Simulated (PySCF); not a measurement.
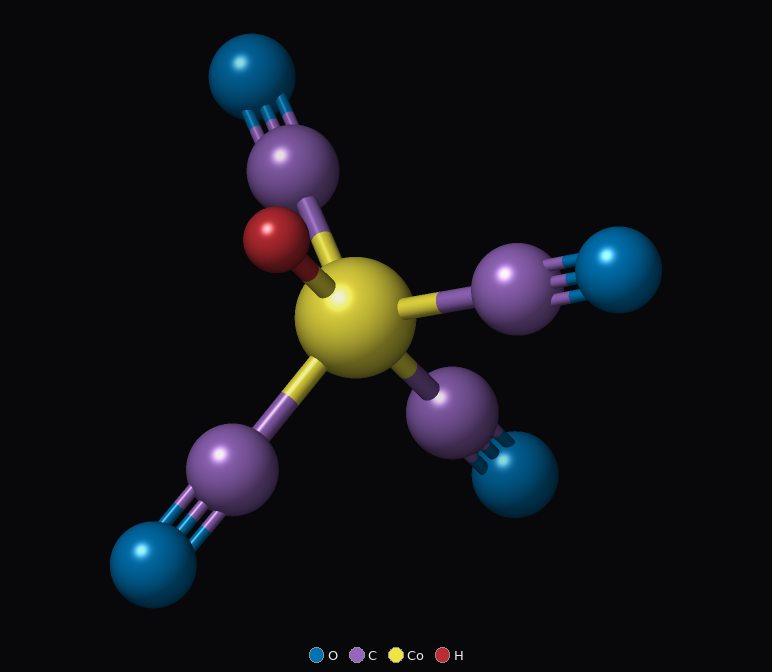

Charge 0, singlet. The computed structure is the end point of a GFN2-xTB optimisation. No frequency run is at hand to confirm it as a minimum. Method: CAM-B3LYP/def2-SVPD, gas phase (PySCF 2.14.0). Excitations: vertical, linear response.

Q: Estimate the HOMO energy (Kohn–Sham orbital).

A: −9.04 eV.

Q: Estimate the lowest vertical singlet excitation.

A: 4.33 eV.

Q: What is the mean static polarisability?

A: 86.2 bohr³.

Q: Give the dipole moment at this level.

A: 0.37 D.

The geometry is semi-empirical. Around Co such bond lengths and angles can be off by a tenth of an ångström or more and by several degrees, and values that hang on the shape move with them.

Time and hardware: the TDDFT CAM-B3LYP/def2-SVPD run behind this (10 atoms in its input) needed 1.7 min (wall time) on one thread (processor not recorded).
